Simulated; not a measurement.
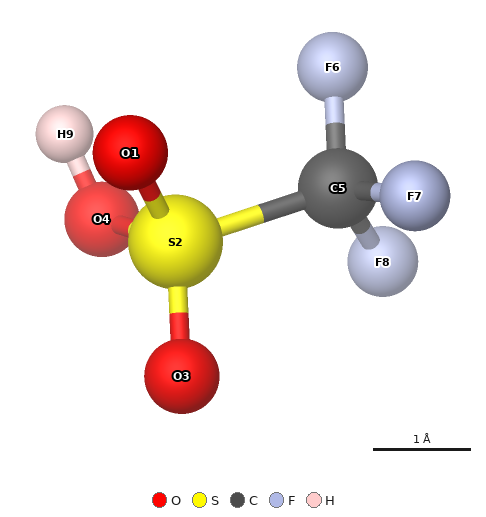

*The structure (ball-and-stick view, seen at a tilt; atoms are numbered from 1 in the order of the input).*

Bond lengths as drawn: C–F 1.32 to 1.33 Å, C–S 1.85 Å, H–O 0.97 Å and O–S 1.41 to 1.58 Å.

Energy and gradient calculation, with input and output: CHF₃O₃S

The run: energy and gradient calculation of CHF₃O₃S, multiplicity 3. Method and program: BCCD(T)/MIDI, UHF, sfX2C.

The geometry is that of the parent species in another charge or spin state. The geometry comes from this level: PBE0-D4/def2-TZVP. Figures and captions count atoms from 1; the log counts them from 0 in places.

Log:
```
Functional definition: HF
  name "HF"
  exchange = exact_x
  correlation = 0
these checks for a lower state are left out or cut short: starts, cluster_reference, orbital_swaps, neighbouring_geometries, increment
704 factors; integrals over basis functions are off by at most 2.5e-3 eV
660 factors; integrals over basis functions are off by at most 1.7e-1 eV
mean field evaluation 1: about -25951.6703 eV, gradient 4.9e1 eV
mean field evaluation 2: about -25959.2790 eV, gradient 3.8e1 eV
mean field evaluation 4: about -25964.9624 eV, gradient 3.2e0 eV
mean field evaluation 8: about -25965.7267 eV, gradient 1.6e0 eV
mean field evaluation 16: about -25966.6424 eV, gradient 2.1e-3 eV
mean field -25966.64241124 eV, -954.2565077906 hartree, gradient 1.6e-6 eV, S^2 2.024216; 0 other end points of the search recorded, 0 dependent functions left out
12 core orbitals not correlated: weight in the atoms' cores, before any rotation towards them, 0.999 or more for the frozen orbitals, at most 0.000 for the correlated occupied ones
reference -25966.64241124 eV, -954.2565077906 hartree; 26, 24 occupied and 40, 42 virtual orbitals, 660 factors
second order -22.75270057 eV of doubles, -0.00000000 eV of singles
cycle   1  -22.12787980 eV  change    6.2e-1 eV  update   1.7e-1
cycle   2  -22.97249580 eV  change   -8.4e-1 eV  update   6.8e-2
cycle   3  -23.24414130 eV  change   -2.7e-1 eV  update   6.3e-2
cycle   4  -23.32470777 eV  change   -8.1e-2 eV  update   4.5e-2
cycle   5  -23.34792775 eV  change   -2.3e-2 eV  update   3.7e-2
cycle   6  -23.39012837 eV  change   -4.2e-2 eV  update   2.8e-2
cycle   7  -23.39368877 eV  change   -3.6e-3 eV  update   2.1e-2
cycle   8  -23.46999278 eV  change   -7.6e-2 eV  update   1.5e-2
cycle   9  -23.36821319 eV  change    1.0e-1 eV  update   1.2e-2
cycle  10  -23.39383872 eV  change   -2.6e-2 eV  update   7.2e-3
cycle  11  -23.39407533 eV  change   -2.4e-4 eV  update   4.6e-3
cycle  12  -23.40148378 eV  change   -7.4e-3 eV  update   3.2e-3
cycle  13  -23.39232393 eV  change    9.2e-3 eV  update   2.2e-3
cycle  14  -23.38651497 eV  change    5.8e-3 eV  update   1.6e-3
cycle  15  -23.40090457 eV  change   -1.4e-2 eV  update   1.3e-3
cycle  16  -23.39938405 eV  change    1.5e-3 eV  update   1.2e-3
cycle  17  -23.39569733 eV  change    3.7e-3 eV  update   9.1e-4
cycle  18  -23.39542524 eV  change    2.7e-4 eV  update   6.3e-4
cycle  19  -23.39480711 eV  change    6.2e-4 eV  update   4.4e-4
cycle  20  -23.39492642 eV  change   -1.2e-4 eV  update   2.6e-4
cycle  21  -23.39529633 eV  change   -3.7e-4 eV  update   1.9e-4
cycle  22  -23.39531212 eV  change   -1.6e-5 eV  update   1.4e-4
cycle  23  -23.39519646 eV  change    1.2e-4 eV  update   9.8e-5
cycle  24  -23.39519688 eV  change   -4.2e-7 eV  update   7.3e-5
cycle  25  -23.39513255 eV  change    6.4e-5 eV  update   4.7e-5
cycle  26  -23.39516861 eV  change   -3.6e-5 eV  update   3.6e-5
cycle  27  -23.39517524 eV  change   -6.6e-6 eV  update   3.0e-5
cycle  28  -23.39516440 eV  change    1.1e-5 eV  update   2.3e-5
cycle  29  -23.39516821 eV  change   -3.8e-6 eV  update   1.5e-5
cycle  30  -23.39517595 eV  change   -7.7e-6 eV  update   1.0e-5
cycle  31  -23.39517959 eV  change   -3.6e-6 eV  update   7.4e-6
cycle  32  -23.39518422 eV  change   -4.6e-6 eV  update   5.2e-6
cycle  33  -23.39518755 eV  change   -3.3e-6 eV  update   3.6e-6
cycle  34  -23.39518386 eV  change    3.7e-6 eV  update   2.7e-6
cycle  35  -23.39518489 eV  change   -1.0e-6 eV  update   1.9e-6
cycle  36  -23.39518374 eV  change    1.2e-6 eV  update   1.3e-6
cycle  37  -23.39518346 eV  change    2.8e-7 eV  update   1.0e-6
cycle  38  -23.39518336 eV  change    1.0e-7 eV  update   7.4e-7
cycle  39  -23.39518313 eV  change    2.2e-7 eV  update   5.5e-7
cycle  40  -23.39518301 eV  change    1.3e-7 eV  update   4.0e-7
perturbative correction -0.96548553 eV, -0.0354809387 hartree
the calculation of the forces begins
Total energy: -25991.00307977 eV, -955.1517458470 hartree
Relativity: scalar
Atom 0 at     1.462890    -0.581870     0.985740 Å, force    12.958802     2.212875     9.823258 eV/Å
Atom 1 at     0.298500    -0.778940     0.194370 Å, force     0.616407    -2.358755     1.630371 eV/Å
Atom 2 at     0.144480    -1.837650    -0.729970 Å, force    -2.511800   -12.894687   -10.477073 eV/Å
Atom 3 at    -0.972740    -0.777950     1.128120 Å, force    -8.309131    -0.842471     4.435618 eV/Å
Atom 4 at     0.003130     0.796730    -0.725230 Å, force    -2.565502    11.003717    -5.981431 eV/Å
Atom 5 at    -0.076560     1.801740     0.138180 Å, force    -0.101583     2.147573     2.138792 eV/Å
Atom 6 at     1.014380     1.004120    -1.547510 Å, force     2.505880     0.233616    -1.829589 eV/Å
Atom 7 at    -1.120920     0.723830    -1.412290 Å, force    -2.715948    -0.321637    -1.646712 eV/Å
Atom 8 at    -0.753170    -0.350000     1.968590 Å, force     0.122875     0.819769     1.906765 eV/Å
Dipole moment:    -0.088258     0.188268     0.369138 e Å
Checks for a lower state left out: starts, cluster_reference, orbital_swaps, neighbouring_geometries, increment
```

This output came from the following input.

Input:
```yaml
crystal:
  periodic: [false, false, false]
  atoms:
    - {symbol: O, position_ang: [1.462890, -0.581870, 0.985740]}
    - {symbol: S, position_ang: [0.298500, -0.778940, 0.194370]}
    - {symbol: O, position_ang: [0.144480, -1.837650, -0.729970]}
    - {symbol: O, position_ang: [-0.972740, -0.777950, 1.128120]}
    - {symbol: C, position_ang: [0.003130, 0.796730, -0.725230]}
    - {symbol: F, position_ang: [-0.076560, 1.801740, 0.138180]}
    - {symbol: F, position_ang: [1.014380, 1.004120, -1.547510]}
    - {symbol: F, position_ang: [-1.120920, 0.723830, -1.412290]}
    - {symbol: H, position_ang: [-0.753170, -0.350000, 1.968590]}
basis:
  gaussian:
    orbitals: MIDI.json
    fitting: {mean_field: cc-pVTZ-jkfit, correlation: def2-TZVP-rifit.json}
magnetization: {spin_polarized: true, initial_magnetization: 2}
hamiltonian: {pseudopotentials: {relativity: scalar}}
correlation: {method: bccd_t}
scf: {lower_state_search: "off"}
output: {forces: true, orbitals: {seedname: orbitals}}
```

Launch command:
```bash
dft run input.yaml --threads 1 --pin off --max-ram 3480MiB --events-out events.jsonl --progress --plain --runs-dir runs
```

Summary:

```tsv
quantity	value
outcome	converged
total energy	−955.151746 hartree
SCF energy	−954.256508 hartree
MP2 energy	−955.092654 hartree
correlation energy	−0.895238 hartree
(T) correction	−0.035481 hartree
basis functions	78
largest force	16.803 eV/Å
T1 diagnostic	0.078
⟨S²⟩	2.024
SCF solution under orbital rotations	stable
HOMO of the SCF reference (either spin)	−6.31 eV
LUMO of the SCF reference (either spin)	−1.47 eV
hardware	1 thread of Arm Neoverse V1, 112 GiB of memory available, shared host
wall time	8.3 min
peak memory	1.2 GiB
```

Settings chosen away from the usual ones: partner set to triplet (from base).
